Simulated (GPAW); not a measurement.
# Work function of alpha-Ga2Se3 ferroelectric layer monolayer at several levels, part 2 of 2

Aim: the work function of both faces of alpha-Ga2Se3 ferroelectric layer monolayer, and its spread over functionals and bases. Where a layer proves gapped, the work function hangs on where the smearing puts the Fermi level, and the band edges take its place.

GPAW 26.7.0; GPAW, PAW setups; layer in a repeated cell with vacuum, relaxation of atoms and in-plane cell (the session's first sound run).

So far, upper work function (eV): step 3 (plane waves, PBE) 5.57; step 4 (revPBE) 5.47; step 5 (GPAW, PAW setups) 5.80.

## 6. Self-consistent run: xc = "LDA"

Level of this step: GPAW, PAW setups; slab in vacuum (GPAW).

The same geometry under LDA, to see how far the functional moves the levels against the vacuum.

Contents of run.py:

```python
import json
import numpy as np
from ase import Atoms
from gpaw import GPAW, PW

slab = Atoms(
    ['Se', 'Ga', 'Se', 'Ga', 'Se'],
    positions=[
        [-0.00000, 0.00000, 7.00000],
        [0.00000, 2.21846, 8.15283],
        [0.00000, 2.21846, 10.52632],
        [1.92124, 1.10922, 12.11846],
        [0.00000, 0.00000, 13.37300]],
    cell=[[3.84247, 0.0, 0.0], [-1.92124, 3.32768, 0.0], [0.0, 0.0, 20.373]],
    pbc=[True, True, False])

slab.calc = GPAW(mode=PW(400), xc='LDA', kpts={'size': (9, 9, 1), 'gamma': True},
                 occupations={'name': 'fermi-dirac', 'width': 0.05}, nbands='200%',
                 convergence={'density': 1e-05}, maxiter=200,
                 poissonsolver={'dipolelayer': 'xy'},
                 symmetry={'tolerance': 1e-3}, txt='slab.txt')
result = {}
energy = slab.get_potential_energy()
fermi = slab.calc.get_fermi_level()
v = slab.calc.get_electrostatic_potential().mean((0, 1)) - fermi
n = slab.calc.get_pseudo_density().mean((0, 1))
L = slab.cell[2, 2]
z = np.arange(len(v)) * L / len(v)
low, high = slab.positions[:, 2].min(), slab.positions[:, 2].max()
below, above = np.interp([low - 4.8, high + 4.8], z, v)
slopes = [np.interp(x, z, np.gradient(v, z)) for x in (low - 4.8, high + 4.8)]
eps = np.array([[slab.calc.get_eigenvalues(k, s) for k in range(len(slab.calc.get_ibz_k_points()))]
                for s in range(slab.calc.get_number_of_spins())]) - fermi
top, bottom = eps[eps < 0].max(), eps[eps > 0].min()
dipole = slab.get_dipole_moment()[2]
print(f'energy {energy:.4f} eV, Fermi level {fermi:.4f} eV, dipole {dipole:.5f} e A')
print(f'potential 4.8 A off the faces, from the Fermi level: lower {below:.4f} eV, upper {above:.4f} eV')
print(f'slope of the potential there: lower {slopes[0]:.5f}, upper {slopes[1]:.5f} eV/A')
print(f'nearest levels on the mesh: {top:.4f} and {bottom:.4f} eV')
print('magnetic moment', round(slab.get_magnetic_moment(), 3))
result.update(energy=energy, fermi=fermi, dipole=dipole, below=below, above=above, slopes=slopes, edges=[top, bottom],
              z=z.tolist(), v=v.tolist(), n=n.tolist(), positions=slab.positions.tolist(),
              forces=slab.get_forces(apply_constraint=False).tolist(), moments=slab.get_magnetic_moments().tolist())
json.dump(result, open('result.json', 'w'))
```

Command:

```bash
OMP_NUM_THREADS=1 OPENBLAS_NUM_THREADS=1 python run.py
```

What it wrote:

```text
energy -21.8491 eV, Fermi level -0.6972 eV, dipole -0.07760 e A
potential 4.8 A off the faces, from the Fermi level: lower 4.7367 eV, upper 5.8340 eV
slope of the potential there: lower -0.00002, upper 0.00004 eV/A
nearest levels on the mesh: -0.4531 and 0.3333 eV
magnetic moment 0.0
```

Run time: 20 s. Hardware: 1 thread of AMD EPYC 9R14 (Zen 4), shared host; peak memory 0.2 GiB.

This step gave:

- dipole along the normal: -0.07760 e·Å
- levels nearest the Fermi level on the mesh: -0.4531, 0.3333 eV from the Fermi level
- upper work function: 5.834 eV
- lower work function: 4.737 eV
- upper ionisation energy: 6.287 eV

The electrostatic potential energy of an electron (without an applied field's), less the Fermi level, planar mean oscillates, so the rows of the table below give means over windows of 1.8 Å about each position, cut where the curve ends. Its maxima inside the range that stand out by 2 % of the span (Å: eV): 7.6: -7.81, 9.4: 2.54, 11.4: -1.84, 12.6: -5.45. Its minima: 7.0: -15.5, 8.1: -9.39, 10.5: -13.2, 12.1: -8.34, 13.4: -14.1.

Electrostatic potential energy of an electron (without an applied field's), less the Fermi level, planar mean against z; means over each step:

| z (Å) | electrostatic potential energy of an electron (without an applied field's), less the Fermi level, planar mean (eV) |
| --- | --- |
| 0.90 | 4.79 |
| 2.70 | 4.74 |
| 4.50 | 4.67 |
| 6.30 | -3.35 |
| 8.10 | -6.92 |
| 9.90 | -3.52 |
| 11.70 | -5.35 |
| 13.50 | -6.08 |
| 15.30 | 5.46 |
| 17.10 | 5.83 |
| 18.90 | 5.83 |

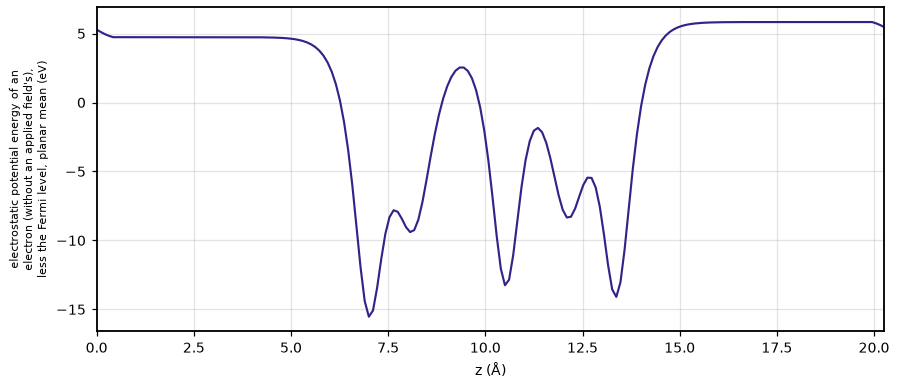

Electrostatic potential energy of an electron (without an applied field's), less the Fermi level, planar mean against z.

The highest filled level lies 0.453 eV under the Fermi level, so the ionisation energy from the upper face is 5.834 + 0.453 = 6.287 eV, against 6.101 eV in the base run.

## 7. Self-consistent run: xc = "RPBE"

The same geometry under RPBE, to see how far the functional moves the levels against the vacuum.

Changes to run.py since step 6:

```diff
@@ -16,3 +16,3 @@
 
-slab.calc = GPAW(mode=PW(400), xc='LDA', kpts={'size': (9, 9, 1), 'gamma': True},
+slab.calc = GPAW(mode=PW(400), xc='RPBE', kpts={'size': (9, 9, 1), 'gamma': True},
                  occupations={'name': 'fermi-dirac', 'width': 0.05}, nbands='200%',
```

What it wrote:

```text
energy -17.2926 eV, Fermi level -0.2519 eV, dipole -0.08278 e A
potential 4.8 A off the faces, from the Fermi level: lower 4.3011 eV, upper 5.4717 eV
slope of the potential there: lower -0.00005, upper 0.00006 eV/A
nearest levels on the mesh: -0.5721 and 0.4519 eV
magnetic moment 0.0
```

Run time: 21 s. Hardware: 1 thread; peak memory 0.21 GiB.

This step gave:

* dipole along the normal: -0.08278 e·Å
* levels nearest the Fermi level on the mesh: -0.5721, 0.4519 eV from the Fermi level
* upper work function: 5.472 eV
* lower work function: 4.301 eV
* upper ionisation energy: 6.044 eV

The electrostatic potential energy of an electron (without an applied field's), less the Fermi level, planar mean oscillates, so the rows of the table below give means over windows of 1.8 Å about each position, cut where the curve ends. Its maxima inside the range that stand out by 2 % of the span (Å: eV): 7.6: -8.38, 9.4: 1.99, 11.4: -2.38, 12.6: -5.94. Its minima: 7.0: -16.0, 8.1: -9.98, 10.5: -13.7, 12.1: -8.86, 13.4: -14.5.

Table of electrostatic potential energy of an electron (without an applied field's), less the Fermi level, planar mean by z; means over each step:

| z (Å) | electrostatic potential energy of an electron (without an applied field's), less the Fermi level, planar mean (eV) |
| --- | --- |
| 0.90 | 4.36 |
| 2.70 | 4.30 |
| 4.50 | 4.23 |
| 6.30 | -3.82 |
| 8.10 | -7.52 |
| 9.90 | -4.04 |
| 11.70 | -5.87 |
| 13.50 | -6.50 |
| 15.30 | 5.09 |
| 17.10 | 5.47 |
| 18.90 | 5.47 |

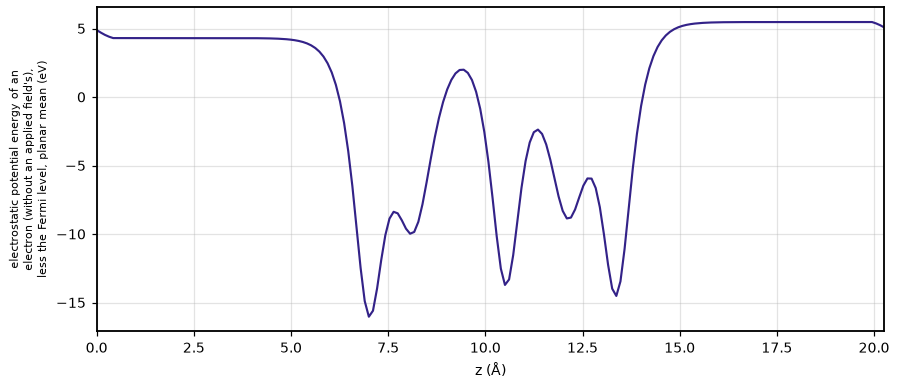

Electrostatic potential energy of an electron (without an applied field's), less the Fermi level, planar mean against z.

The highest filled level lies 0.572 eV under the Fermi level, so the ionisation energy from the upper face is 5.472 + 0.572 = 6.044 eV, against 6.101 eV in the base run.

## 8. Self-consistent run: xc = "vdW-DF2"

The same geometry under vdW-DF2, to see how far the functional moves the levels against the vacuum (the van der Waals functionals take revPBE setups).

Changes to run.py since step 7:

```diff
@@ -16,3 +16,3 @@
 
-slab.calc = GPAW(mode=PW(400), xc='RPBE', kpts={'size': (9, 9, 1), 'gamma': True},
+slab.calc = GPAW(mode=PW(400), xc='vdW-DF2', kpts={'size': (9, 9, 1), 'gamma': True},
                  occupations={'name': 'fermi-dirac', 'width': 0.05}, nbands='200%',
```

What it wrote:

```text
energy -337.7412 eV, Fermi level -0.6203 eV, dipole -0.07748 e A
potential 4.8 A off the faces, from the Fermi level: lower 4.8611 eV, upper 5.9567 eV
slope of the potential there: lower -0.00047, upper 0.00043 eV/A
nearest levels on the mesh: -0.4769 and 0.3568 eV
magnetic moment 0.0
```

It took 34 s on 1 thread; peak memory 0.37 GiB.

Numbers from this step:

- dipole along the normal: -0.07748 e·Å
- levels nearest the Fermi level on the mesh: -0.4769, 0.3568 eV from the Fermi level
- upper work function: 5.957 eV
- lower work function: 4.861 eV
- upper ionisation energy: 6.434 eV

The electrostatic potential energy of an electron (without an applied field's), less the Fermi level, planar mean oscillates, so the rows of the table below give means over windows of 1.8 Å about each position, cut where the curve ends. Its maxima inside the range that stand out by 2 % of the span (Å: eV): 7.6: -8.12, 9.4: 2.12, 11.4: -2.31, 12.7: -5.85. Its minima: 7.0: -15.8, 8.1: -9.75, 10.5: -13.6, 12.1: -8.83, 13.4: -14.4.

Table of electrostatic potential energy of an electron (without an applied field's), less the Fermi level, planar mean by z; means over each step:

| z (Å) | electrostatic potential energy of an electron (without an applied field's), less the Fermi level, planar mean (eV) |
| --- | --- |
| 0.90 | 4.92 |
| 2.70 | 4.86 |
| 4.50 | 4.77 |
| 6.30 | -3.48 |
| 8.10 | -7.29 |
| 9.90 | -3.89 |
| 11.70 | -5.81 |
| 13.50 | -6.33 |
| 15.30 | 5.52 |
| 17.10 | 5.95 |
| 18.90 | 5.96 |

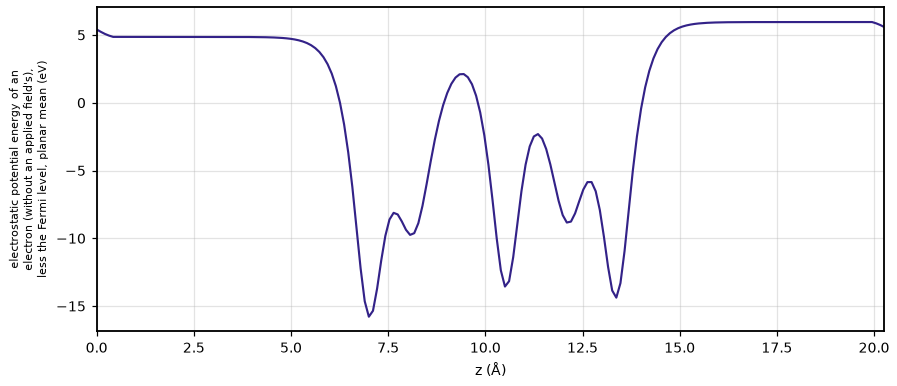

Electrostatic potential energy of an electron (without an applied field's), less the Fermi level, planar mean against z.

The highest filled level lies 0.477 eV under the Fermi level, so the ionisation energy from the upper face is 5.957 + 0.477 = 6.434 eV, against 6.101 eV in the base run.

## 9. Real-space grid: mode = "fd"

A real-space grid is a second complete basis, so it checks the plane-wave result.

Changes to run.py since step 8:

```diff
@@ -3,3 +3,3 @@
 from ase import Atoms
-from gpaw import GPAW, PW
+from gpaw import GPAW
 
@@ -16,3 +16,3 @@
 
-slab.calc = GPAW(mode=PW(400), xc='vdW-DF2', kpts={'size': (9, 9, 1), 'gamma': True},
+slab.calc = GPAW(mode='fd', h=0.18, xc='PBE', kpts={'size': (9, 9, 1), 'gamma': True},
                  occupations={'name': 'fermi-dirac', 'width': 0.05}, nbands='200%',
```

What it wrote:

```text
energy -18.8063 eV, Fermi level -4.9993 eV, dipole -0.08072 e A
potential 4.8 A off the faces, from the Fermi level: lower 4.4281 eV, upper 5.5705 eV
slope of the potential there: lower -0.00010, upper 0.00009 eV/A
nearest levels on the mesh: -0.5298 and 0.4099 eV
magnetic moment 0.0
```

Elapsed: 82 s, on 1 thread; peak memory 0.56 GiB.

This step gave:

```yaml
dipole_along_the_normal: -0.08072 e·Å
levels_nearest_the_fermi_level_on_the_mesh: -0.5298, 0.4099 eV from the Fermi level
upper_work_function: 5.570 eV
lower_work_function: 4.428 eV
upper_ionisation_energy: 6.100 eV
```

The electrostatic potential energy of an electron (without an applied field's), less the Fermi level, planar mean oscillates, so the rows of the table below give means over windows of 2 Å about each position, cut where the curve ends. Its maxima inside the range that stand out by 2 % of the span (Å: eV): 7.6: -8.22, 9.4: 2.17, 11.4: -2.25, 12.6: -5.78. Its minima: 7.0: -15.9, 8.1: -9.83, 10.6: -13.6, 12.1: -8.72, 13.4: -14.4.

The electrostatic potential energy of an electron (without an applied field's), less the Fermi level, planar mean by z; means over each step:

| z (Å) | electrostatic potential energy of an electron (without an applied field's), less the Fermi level, planar mean (eV) |
| --- | --- |
| 0 | 4.45 |
| 2 | 4.43 |
| 4 | 4.41 |
| 6 | -0.956 |
| 8 | -8.13 |
| 10 | -4.23 |
| 12 | -5.76 |
| 14 | -3.04 |
| 16 | 5.51 |
| 18 | 5.57 |
| 20 | 5.57 |

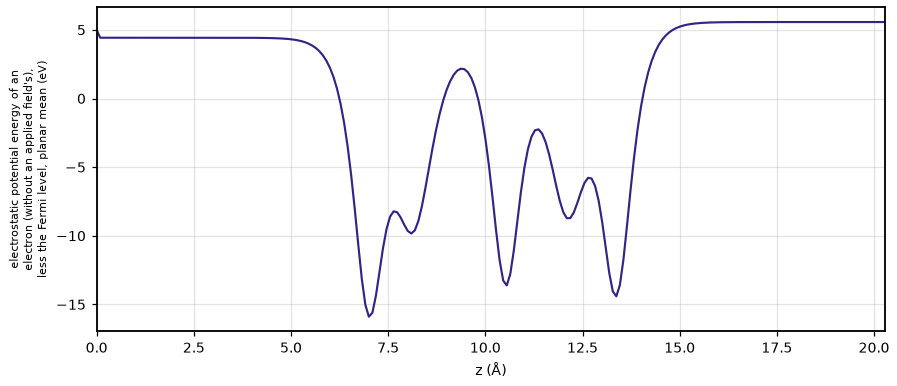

Electrostatic potential energy of an electron (without an applied field's), less the Fermi level, planar mean, plotted against z.

The highest filled level lies 0.530 eV under the Fermi level, so the ionisation energy from the upper face is 5.570 + 0.530 = 6.100 eV, against 6.101 eV in the base run.

## 10. Atomic orbitals: mode = "lcao"

Atom-centred orbitals end a few angstrom from the surface, which tests how much the density's tail matters.

Changes to run.py since step 9:

```diff
@@ -16,4 +16,4 @@
 
-slab.calc = GPAW(mode='fd', h=0.18, xc='PBE', kpts={'size': (9, 9, 1), 'gamma': True},
-                 occupations={'name': 'fermi-dirac', 'width': 0.05}, nbands='200%',
+slab.calc = GPAW(mode='lcao', basis='dzp', h=0.18, xc='PBE', kpts={'size': (9, 9, 1), 'gamma': True},
+                 occupations={'name': 'fermi-dirac', 'width': 0.05}, nbands='120%',
                  convergence={'density': 1e-05}, maxiter=200,
```

What it wrote:

```text
energy -17.9829 eV, Fermi level -4.7724 eV, dipole -0.08663 e A
potential 4.8 A off the faces, from the Fermi level: lower 4.1595 eV, upper 5.3854 eV
slope of the potential there: lower 0.00000, upper 0.00000 eV/A
nearest levels on the mesh: -0.5312 and 0.4114 eV
magnetic moment 0.0
```

Wall time 72 s (1 thread); peak memory 0.32 GiB.

This step gave:

* dipole along the normal: -0.08663 e·Å
* levels nearest the Fermi level on the mesh: -0.5312, 0.4114 eV from the Fermi level
* upper work function: 5.385 eV
* lower work function: 4.159 eV
* upper ionisation energy: 5.917 eV

The electrostatic potential energy of an electron (without an applied field's), less the Fermi level, planar mean oscillates, so the rows of the table below give means over windows of 2 Å about each position, cut where the curve ends. Its maxima inside the range that stand out by 2 % of the span (Å: eV): 7.6: -8.44, 9.4: 2.08, 11.4: -2.36, 12.6: -5.97. Its minima: 7.0: -16.1, 8.1: -9.96, 10.6: -13.5, 12.1: -8.88, 13.4: -14.5.

The electrostatic potential energy of an electron (without an applied field's), less the Fermi level, planar mean by z; means over each step:

| z (Å) | electrostatic potential energy of an electron (without an applied field's), less the Fermi level, planar mean (eV) |
| --- | --- |
| 0 | 4.19 |
| 2 | 4.16 |
| 4 | 4.15 |
| 6 | -1.08 |
| 8 | -8.28 |
| 10 | -4.24 |
| 12 | -5.90 |
| 14 | -3.09 |
| 16 | 5.36 |
| 18 | 5.39 |
| 20 | 5.39 |

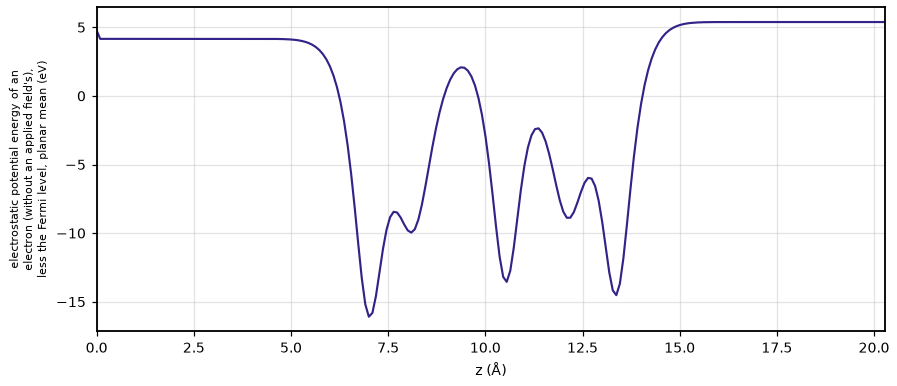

Electrostatic potential energy of an electron (without an applied field's), less the Fermi level, planar mean against z.

The highest filled level lies 0.531 eV under the Fermi level, so the ionisation energy from the upper face is 5.385 + 0.531 = 5.917 eV, against 6.101 eV in the base run.

## 11. Cost and result by level

Times are for 1 thread of AMD EPYC 9R14 (Zen 4), shared host. The series side by side:

| no. | run | upper ionisation energy (eV) | time | memory (GiB) |
| --- | --- | --- | --- | --- |
| 1 | pw | 6.101 | 21 s | 0.21 |
| 2 | revPBE | 6.033 | 21 s | 0.21 |
| 3 | optPBE vdW | 6.329 | 30 s | 0.37 |
| 4 | LDA | 6.287 | 20 s | 0.2 |
| 5 | RPBE | 6.044 | 21 s | 0.21 |
| 6 | vdW DF2 | 6.434 | 34 s | 0.37 |
| 7 | fd | 6.100 | 82 s | 0.56 |
| 8 | lcao | 5.917 | 72 s | 0.32 |

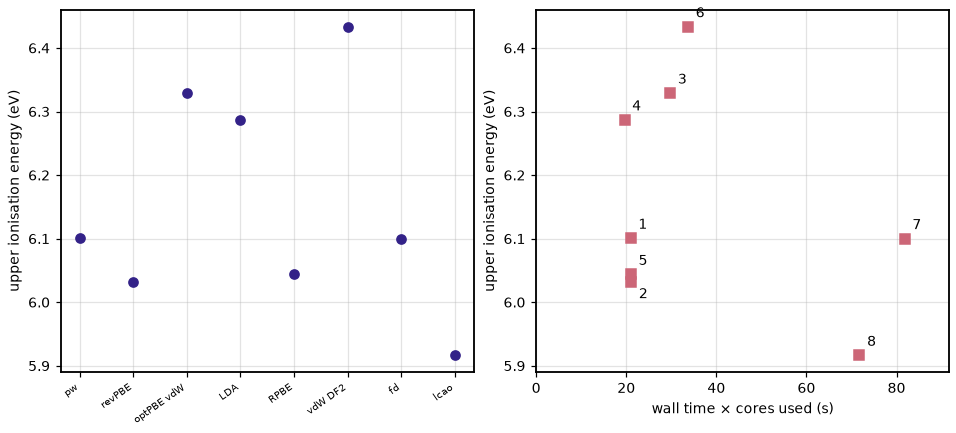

The series as plots; the last panel sets the first result against cost, with the runs numbered as in the table.

## 12. Side by side

Results and costs are gathered.

This step: comparison of work functions, dipole and cost (GPAW 26.7.0).

Ladder, by row:

| step | code | work function, upper (eV) | work function, lower (eV) | dipole (e Å) | wall time (s) | peak memory (GiB) | threads |
| --- | --- | --- | --- | --- | --- | --- | --- |
| pw | GPAW | 5.571 | 4.427 | -0.08084 | 20.99 | 0.21 | 1 |
| revPBE | GPAW | 5.468 | 4.304 | -0.08233 | 21.1 | 0.21 | 1 |
| optPBE-vdW | GPAW | 5.796 | 4.651 | -0.08103 | 29.76 | 0.37 | 1 |
| LDA | GPAW | 5.834 | 4.737 | -0.0776 | 19.62 | 0.2 | 1 |
| RPBE | GPAW | 5.472 | 4.301 | -0.08278 | 21.04 | 0.21 | 1 |
| vdW-DF2 | GPAW | 5.957 | 4.861 | -0.07748 | 33.72 | 0.37 | 1 |
| fd | GPAW | 5.57 | 4.428 | -0.08072 | 81.82 | 0.56 | 1 |
| lcao | GPAW | 5.385 | 4.159 | -0.08663 | 71.78 | 0.32 | 1 |

## 13. Outcome

```
work function, upper and lower face (Fermi level placed in the gap by the smearing) : 5.571 and 4.427 eV
ionisation energy from the upper face (highest filled level on the mesh)            : 6.10 eV
electron affinity from the upper face (lowest empty Kohn-Sham level on the mesh)    : 5.16 eV
dipole along the normal                                                             : -0.0808 e Å
```

What this shows: With plane waves and PBE the ionisation energy from the upper face is 6.10 eV and the Kohn-Sham electron affinity 5.16 eV. The two faces differ by 1.1 eV, the step that the slab's dipole makes (e p/(ε0 A) gives 1.1 eV), so the dipole layer is needed. The levels nearest the Fermi level on the mesh lie 0.941 eV apart, so the slab is gapped there: the smearing puts the Fermi level inside the gap, and from either face the ionisation energy is the work function plus 0.53 eV. Both are Kohn-Sham levels on the mesh, and semilocal gaps are too small, so the affinity tends to come out too large and the ionisation energy too small. Work functions of a gapped slab move with the place of the Fermi level in the gap; over the runs without a planted fault the highest filled level on the mesh lies 5.92 (lcao) to 6.43 eV (vdW-DF2) under the upper vacuum level. The relaxation of atoms and cell ran in a fully periodic cell without the dipole layer, so the atoms of this polar layer felt a small spurious field. The layer's cell and atoms come from the relaxation; spin-orbit coupling and temperature are left out.

[Logs are printed without paths, hosts, clocks, repeated set-up lines and the standing remarks that a program may print on its own settings, such as how far it seeks lower states.]

[Hosts, paths, dates, database ids (printed as entryN), source tags and the programs' standing remarks are cut or masked in the printed files.]
